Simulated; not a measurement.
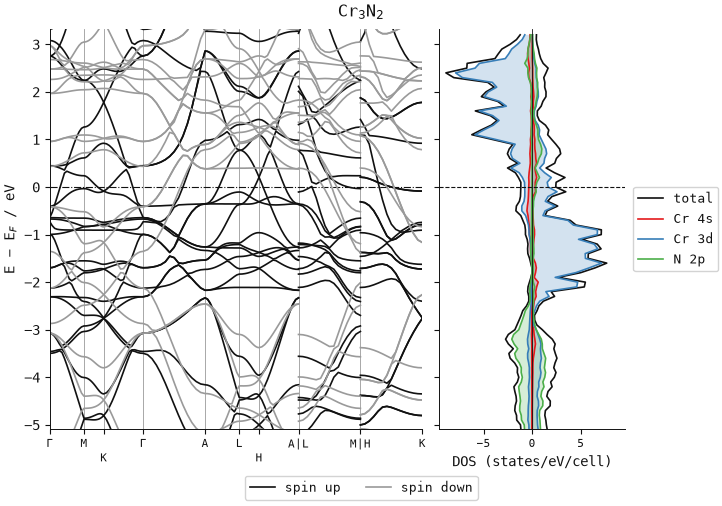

Band structure and density of states. Energies are counted from the Fermi level. The partial curves are projected on Löwdin-orthogonalised atomic shells. Spin-down states are drawn negative.

System: Cr3N2, space group P6/mmm, 5 atoms in the cell.

Space group P6/mmm (No. 191). a = 6.337 Å, b = 6.337 Å, c = 3.031 Å, α = 90.00°, β = 90.00°, γ = 120.00°
```
atom  site  symmetry       x       y       z
  Cr    3f       mmm  0.5000  0.0000  0.0000
   N    2c      -6m2  0.3333  0.6667  0.0000
```

Method: DFT PBE, scalar-relativistic, plane waves, PAW, spin-polarised, 6×6×12 k mesh, 420 eV cutoff.

Question: Does this material conduct, going by its bands?

Answer: A metal: 3 spin-up and 3 spin-down bands cross the Fermi level along this path.

Question: What do the unequal spin channels mean for the moment?

Answer: The two spin channels differ: the cell has a net moment of 9.2 μB, with spin up in the majority.

Question: On which lines of the path do bands cross the Fermi level?

Answer: Bands cross the Fermi level on every line of the path.

The structure is an invented one, so it need not be a known or stable phase.

The run behind this (5 atoms in its input, 2 SCF iterations) took 2.1 min on one thread of Arm Neoverse V1, with a peak memory of 0.67 GiB. Launch command: `dft run input.yaml --threads 1 --pin off --max-ram 2560MiB --backend cpu --events-out ev --progress --plain --runs-dir out`. The host was shared, so the time is rough. The program was a development build.
